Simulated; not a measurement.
# MoHCS2: the cost of one run

Program: an electronic-structure code. Level of theory: DFT PBE+D3(BJ), scalar-relativistic, plane waves, PAW. These are calculated values, not measurements.

7 further runs of the same task are left out: 1 that didn't finish, 6 set aside as unsound or not needed.

### 1 The starting structure

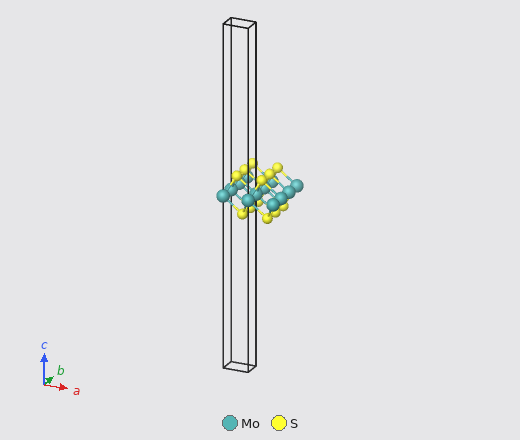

Start, viewed slightly off an axis; molybdenum teal, sulfur yellow. 2×3×1 cells are drawn. Atoms on the faces are drawn again on the opposite ones.

As a file:

```
CELL_PARAMETERS angstrom
3.13482 0.00000 0.00000
-1.56741 2.71483 0.00000
0.00000 0.00000 32.00000
ATOMIC_POSITIONS crystal
Mo 0.00000 0.00000 0.50000
S 0.33333 0.66667 0.55030
S 0.66667 0.33333 0.44970
```

This sheet was relaxed beforehand with the same method; its gap on the mesh is none (metal).

### 2 Setting up the map

Atoms count from 1 in the order of the input.

CH is moved over the surface cell; relaxed at each place: the height of the adsorbate's atoms; substrate rigid; the origin of the map has the adsorbate above S2.

- position of C4 along the first surface vector, from above S2: 6 values from 0.000 to 0.833, periodic
- position of C4 along the second surface vector, from above S2: 6 values from 0.000 to 0.833, periodic

Relaxed at each point: the height of the adsorbate's atoms; substrate rigid. Points are written as (first, second).

The two vectors of the plane (Å): (3.135, 0.000, 0.000); (-1.567, 2.715, 0.000).

### 3 Point (0/6, 0/6) of the map's two axes

The input, input.yaml:

```yaml
crystal:
  lattice:
    - [3.1348192811, 0.0, 0.0]
    - [-1.5674096405, 2.7148331337, 0.0]
    - [0.0, 0.0, 19.8189729813]
  atoms:
    - { symbol: Mo, position: [0.0, 0.0, 0.2830361844] }
    - { symbol: S, position: [0.3333333333, 0.6666666667, 0.3642455635] }
    - { symbol: S, position: [0.6666666667, 0.3333333333, 0.2018268052] }
    - { symbol: C, position: [0.3333333333, 0.6666666667, 0.4560767599], spin: 1.0 }
    - { symbol: H, position: [0.3333333333, 0.6666666667, 0.5115791313] }
basis:
  ecutwfc: 420
kpoints:
  mp_grid: { grid: [9, 9, 1] }
hamiltonian:
  xc: pbe
  pseudopotentials: { kind: paw, paw: { folder: soft_1 } }
  dispersion: d3bj
scf:
  occupations: { method: gaussian, width: 0.1 }
output:
  forces: true
  eigenvalues: true
  populations: true
magnetization:
  spin_polarized: true
relax:
  adjacent_minimum: "off"
  f_tol: 0.025
  max_steps: 16
  constraints: [{ sites: [0, 1, 2] }, { sites: [3, 4], fix: xy }]
efield:
  axis: 3
  dipole_correction: true
  ramp_width: 0.04
```

On the command line:

```sh
> dft run input.yaml --threads 1 --pin off --max-ram 3072MiB --backend cpu --events-out ev --progress --plain --runs-dir out
```

What time and memory should one allow on 1 thread of Arm Neoverse V2, shared host?

About 71 s, with a peak of 0.42 GiB.
